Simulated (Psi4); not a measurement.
# CCl2 (dichloromethylene): PBE0/def2-TZVPP

What is the vertical singlet–triplet gap of CCl2 (dichloromethylene) at PBE0/def2-TZVPP? 

The results are computed with Psi4 1.11.

1 further run of the same task is left out (set aside as unsound or not needed).

## Step 1: The structure to begin with

CCl2 has 3 atoms, charge 0, and is taken as a singlet. SMILES: `Cl[C]Cl`. Geometry: relaxed at PBE0-D4/def2-TZVP.

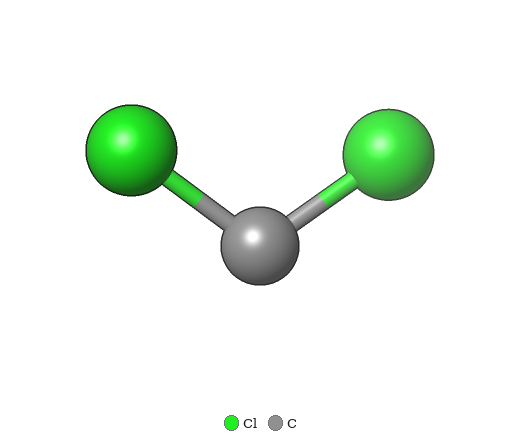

The structure, seen from a chosen angle (chlorine green, carbon grey).

## Step 2: The energy at PBE0/def2-TZVPP

The input, calc.inp:

```
memory 1600 mb

molecule system {
  0 1
  Cl     1.236700    -0.329300     0.644300
  C     -0.231600    -0.585100    -0.189800
  Cl    -1.005100     0.914500    -0.454500
  symmetry c1
}

set globals {
  basis def2-TZVPP
  puream true
  e_convergence 1e-09
  d_convergence 1e-08
  scf_type pk
  dft_radial_points 99
  dft_spherical_points 590
}

e_tot, wfn = energy('pbe0', return_wfn=True)
print_variables()
```

On the command line:

```console
$ psi4 -n 1 calc.inp calc.out
```

calc.out:

```text
[...]
  Running in c1 symmetry.
[...]
  Nuclear repulsion =  118.034069031944654
[...]
  Multiplicity = 1
[...]
  Nalpha       = 20
  Nbeta        = 20
[...]
    Number of basis functions: 115
[...]
   @RKS iter   1:  -958.03892363646924   -8.74722e-02   3.23911e-03 ADIIS/DIIS
[...]
   @RKS iter  11:  -958.08762502702541   -4.32010e-12   9.13959e-09 DIIS
[...]
    Orbital Energies [Eh]
    ---------------------
    Doubly Occupied:
       1A   -101.752127     2A   -101.752121     3A    -10.378858
       4A     -9.578058     5A     -9.578050     6A     -7.310737
       7A     -7.310730     8A     -7.306154     9A     -7.306147
      10A     -7.302672    11A     -7.302665    12A     -0.967629
      13A     -0.884563    14A     -0.629455    15A     -0.489880
      16A     -0.437298    17A     -0.437002    18A     -0.370701
      19A     -0.347076    20A     -0.275375
[...]
  @RKS Final Energy:  -958.08762502702541
   => Energetics <=
    Nuclear Repulsion Energy =            118.0340690319446537
    One-Electron Energy =               -1555.9590409716370232
    Two-Electron Energy =                 526.2696659778060848
    DFT Exchange-Correlation Energy =     -46.4323190651392039
    Empirical Dispersion Energy =           0.0000000000000000
    VV10 Nonlocal Energy =                  0.0000000000000000
    Total Energy =                       -958.0876250270254104
[...]
 Multipole Moments:
 ------------------------------------------------------------------------------------
     Multipole            Electronic (a.u.)      Nuclear  (a.u.)        Total (a.u.)
 ------------------------------------------------------------------------------------
 L = 1.  Multiply by 2.5417464519 to convert [e a0] to [Debye]
 Dipole X            :          0.3340023           -0.1183992            0.2156031
 Dipole Y            :          0.6666326           -0.2363729            0.4302597
 Dipole Z            :          0.0000000            0.0000000            0.0000000
 Magnitude           :                                                    0.4812568
[...]
```

It took 7.5 s on 1 thread of Intel Xeon 6975P-C (Granite Rapids), shared host; peak memory 0.66 GiB.

## Step 3: The triplet at the same level

The input, run_ase.py:

```python
import numpy as np
from ase.calculators.psi4 import Psi4
from ase import Atoms

a = Atoms(['Cl', 'C', 'Cl'], positions=[
    [1.236700, -0.329300, 0.644300],
    [-0.231600, -0.585100, -0.189800],
    [-1.005100, 0.914500, -0.454500],
])
calc = Psi4(atoms=a, method='pbe0', basis='def2-TZVPP', memory='1600MB', num_threads=1, charge=0, multiplicity=3, label='psi4-calc', reference='uks')
calc.psi4.set_options({'puream': True, 'e_convergence': 1e-09, 'd_convergence': 1e-08, 'scf_type': 'pk', 'dft_radial_points': 99, 'dft_spherical_points': 590, 'maxiter': 200})
a.calc = calc

print(f'energy: {a.get_potential_energy():.6f} eV')
```

On the command line:

```console
$ python run_ase.py
```

psi4-calc.dat:

```text
[...]
  Running in c1 symmetry.
[...]
  Nuclear repulsion =  118.034069031944654
[...]
  Multiplicity = 3
[...]
  Nalpha       = 21
  Nbeta        = 19
[...]
    Number of basis functions: 115
[...]
   @UKS iter   1:  -957.98507445973235   -3.36242e-02   3.40709e-03 ADIIS/DIIS
[...]
   @UKS iter  12:  -958.05353128384127   -1.01181e-11   9.89607e-09 DIIS
[...]
   @S^2 Observed:                2.008824436E+00
[...]
    Orbital Energies [Eh]
    ---------------------
    Alpha Occupied:
       1A   -101.746821     2A   -101.746817     3A    -10.375026
       4A     -9.571357     5A     -9.571351     6A     -7.306222
       7A     -7.306218     8A     -7.297796     9A     -7.297791
      10A     -7.297316    11A     -7.297311    12A     -0.964535
      13A     -0.880840    14A     -0.644942    15A     -0.492448
      16A     -0.457189    17A     -0.449284    18A     -0.368360
      19A     -0.342846    20A     -0.329513    21A     -0.238524
    Alpha Virtual:
      22A      0.008880    23A      0.043282    24A      0.125557
      25A      0.184254    26A      0.201693    27A      0.224607
[...]
  @UKS Final Energy:  -958.05353128384127
   => Energetics <=
    Nuclear Repulsion Energy =            118.0340690319446537
    One-Electron Energy =               -1556.1882524231159550
    Two-Electron Energy =                 526.5634109742514966
    DFT Exchange-Correlation Energy =     -46.4627588669214973
    Empirical Dispersion Energy =           0.0000000000000000
    VV10 Nonlocal Energy =                  0.0000000000000000
    Total Energy =                       -958.0535312838412665
[...]
 Multipole Moments:
 ------------------------------------------------------------------------------------
     Multipole            Electronic (a.u.)      Nuclear  (a.u.)        Total (a.u.)
 ------------------------------------------------------------------------------------
 L = 1.  Multiply by 2.5417464519 to convert [e a0] to [Debye]
 Dipole X            :          0.1198451           -0.0931502            0.0266949
 Dipole Y            :          0.3026778           -0.2353424            0.0673354
 Dipole Z            :          0.0982034           -0.0763381            0.0218653
 Magnitude           :                                                    0.0756621
[...]
```

The script printed:

```text
energy: -26069.964472 eV
```

It took 11 s on 1 thread of Intel Xeon 6975P-C (Granite Rapids), shared host; peak memory 0.67 GiB.

## Step 4: Outcome

Level: PBE0/def2-TZVPP.

| quantity | value |
| --- | --- |
| singlet: total energy | -958.08763 Eh |
| singlet: dipole moment | 1.22 D |
| singlet: HOMO energy | -7.49 eV |
| singlet: LUMO energy | -3.33 eV |
| singlet: HOMO–LUMO gap | 4.16 eV |
| triplet: total energy | -958.05353 Eh |
| triplet: dipole moment | 0.19 D |
| triplet: HOMO energy (highest over α and β) | -6.49 eV |
| triplet: LUMO energy (lowest over α and β) | -4.10 eV |
| triplet: ⟨S²⟩ | 2.009 |
| vertical energy of the triplet above the singlet | 0.928 eV |

In words: At this shape the triplet lies 0.93 eV (21.4 kcal/mol) above the singlet.
